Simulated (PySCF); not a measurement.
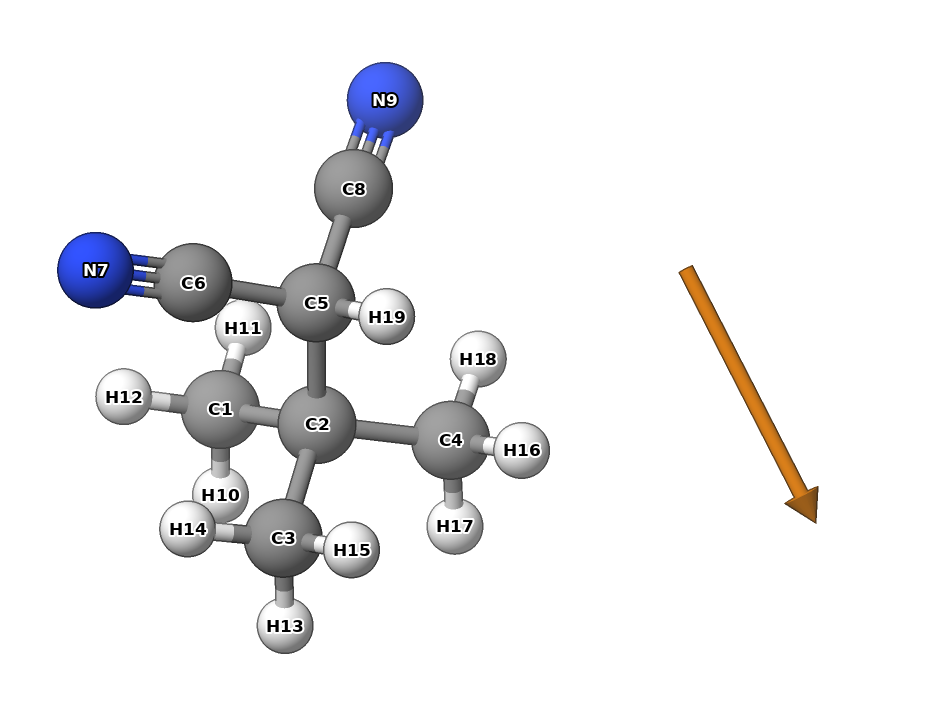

The arrow beside the molecule shows the direction of the dipole moment, from the negative to the positive end (its length means nothing). Computed geometry: PBE0-D3(BJ)/def2-SVP optimisation. No frequency run is at hand to confirm it as a minimum. Properties computed with PBE0/def2-SVPD, gas phase (PySCF 2.14.0).

### How large is the dipole moment?

4.69 D; it points from the side of N7, N9 to the side of H13, H17 (the outermost atoms at the two ends).

Timing: the TDDFT PBE0/def2-SVPD run behind this (19 atoms in its input) took 69 s of wall time on one thread of Arm Neoverse V1, with a peak memory of 1.1 GiB. The host was shared with other jobs.
